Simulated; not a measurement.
# CH₆AsCuO: what the fields show

| atom | x (Å) | y (Å) | z (Å) |
| --- | --- | --- | --- |
| Cu | 0.0175 | -0.4737 | 0.1939 |
| As | 0.0472 | -0.6466 | 2.4023 |
| H | 1.0690 | 0.1320 | 3.2027 |
| H | 0.2690 | -1.9818 | 3.0812 |
| H | -1.1586 | -0.2317 | 3.2189 |
| O | 0.0000 | -0.4298 | -1.5739 |
| C | -0.0496 | 0.6594 | -2.4214 |
| H | -0.9696 | 1.2807 | -2.3098 |
| H | -0.0347 | 0.3293 | -3.4838 |
| H | 0.8098 | 1.3623 | -2.3103 |

Geometry: r2SCAN-D4/def2-SVP.

Level of theory: RKS PBE0-D4/def2-TZVP.

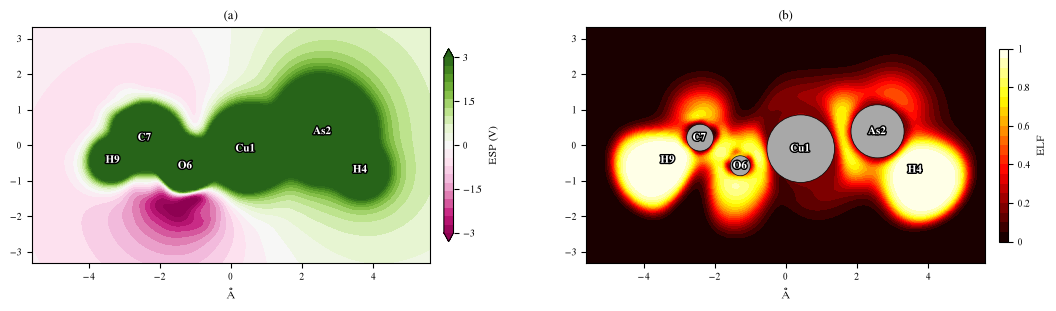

Figure 1. (a) molecular electrostatic potential; (b) ELF on the plane of atoms Cu1, O6 and C7. Grey discs cover the atomic cores in the ELF map.

Question: Interpret the plot.

Answer: The section cuts through Cu, As, H, O and C sites. C–O (1.38 Å): the ELF peaks at about 0.85 between the atoms: a polar covalent bond. Cu–O (1.77 Å): the ELF peaks at about 0.85 in the valence shell of O, 0.6 Å from its nucleus, and is about 0.20 at the midpoint. Cu–As (2.22 Å): the ELF peaks at about 0.70 between the atoms. C–H (1.11 Å): the ELF climbs to about 1 towards the hydrogen, as it does in any bond to H; a covalent bond by its length. As–H (1.51 Å): the ELF climbs to about 1 towards the hydrogen. In this plane, outside the dense part of the molecule, the potential is most negative (−3.3 V) near O6.

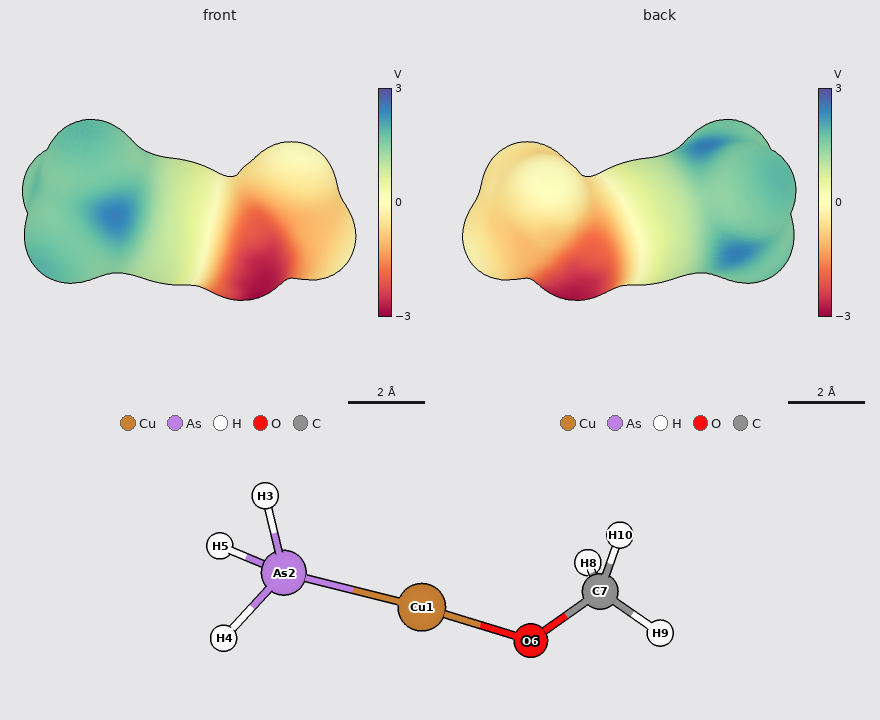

Figure 2. The electrostatic potential painted on the density surface at 0.004 e/bohr³, seen from the front and from behind; the colour scale runs from red (negative) to blue (positive). The bare structure is drawn below in the same view.

Question: Which sites attract a positive test charge, and which a negative one?

Answer: A positive charge is drawn to the negative regions and a negative charge to the positive ones. The most negative region (about −2.9 V) lies over O6, the most positive (about +2.4 V) over As2. O6 is a likely acceptor of a hydrogen bond.

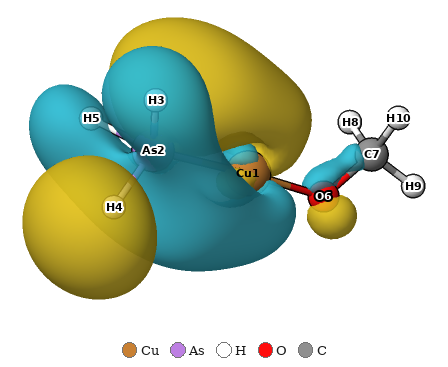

Figure 3. One frontier orbital at ±0.06 Å⁻³ᐟ² (yellow and cyan are the two phases), seen at a tilt.

Question: Which orbital is it: HOMO or LUMO?

Answer: The LUMO, at −0.69 eV. It lies mainly on As2 (about 45 %), Cu1 (about 20 %), H4 (about 20 %) and H3 (about 5 %).

Cost: the PBE0-D4/def2-TZVP single point behind this (10 atoms in its input) took 6.5 s (wall time) on 4 threads of Arm Neoverse N1. Launch command: `dft run in.yaml --threads 4 --pin off --events-out ev --progress --plain --max-ram 3916MiB`. The host was shared, and the program was a development build.
